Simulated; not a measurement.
Sn2As3 (Amm2, No. 38): coordinates from a relaxation with DFT PBE, scalar-relativistic, plane waves, PAW; the starting structure was generated, so it need not be a known form of this composition.

```cif
data_structure
_symmetry_space_group_name_H-M 'P 1'
_symmetry_Int_Tables_number 1
_cell_length_a 4.8743
_cell_length_b 7.6779
_cell_length_c 8.5797
_cell_angle_alpha 90.000
_cell_angle_beta 90.000
_cell_angle_gamma 90.000
_cell_volume 321.09
loop_
_atom_site_label
_atom_site_type_symbol
_atom_site_fract_x
_atom_site_fract_y
_atom_site_fract_z
_atom_site_occupancy
Sn1 Sn 0.00000 0.50000 0.98198 1
Sn2 Sn 0.50000 0.50000 0.25322 1
As1 As 0.50000 0.25965 0.97232 1
As2 As 0.50000 0.74035 0.97232 1
As3 As 0.50000 0.50000 0.77994 1
Sn3 Sn 0.00000 0.00000 0.48198 1
Sn4 Sn 0.50000 0.00000 0.75322 1
As4 As 0.50000 0.75965 0.47232 1
As5 As 0.50000 0.24035 0.47232 1
As6 As 0.50000 0.00000 0.27994 1
```

### What will a projected-potential map along [110] show? Computed as the sum of neutral-atom potentials (tabulated electron scattering factors, B = 0.3 Å²) projected along the beam and smoothed by 0.25 Å; brighter is more positive.

The columns repeat on a centred rectangular net of 4.12 × 8.58 Å (plane group cm). The brightest columns hold 1 Sn per repeat; in falling brightness follow 1 As (about 70 %). Brightness is counted from the darkest point of the image. The closest visible columns (Sn and As) are 1.07 Å apart in projection. Along the beam the structure repeats every 9.09 Å (by the cell; the image doesn't show it).

| column | atoms along the beam per repeat | peak brightness |
| --- | --- | --- |
| Sn | 1 Sn | 100 % |
| As | 1 As | 70 % |

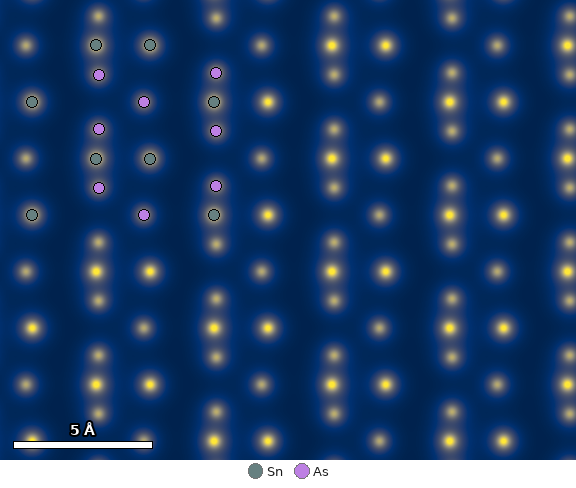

The simulated image, with the columns of the model marked in one corner.

### What mean inner potential do neutral atoms give for this crystal?

About 13 V (the sum of the forward scattering factors over the cell volume; bonding usually lowers the true value).

Timing: the PBE cell relaxation behind this (5 atoms in its input) took 19 min on one thread (processor not recorded). Command: `dft run input.yaml --threads 1 --pin off --max-ram 2560MiB --backend cpu --events-out ev --progress --plain --runs-dir out`. The program was a development build.
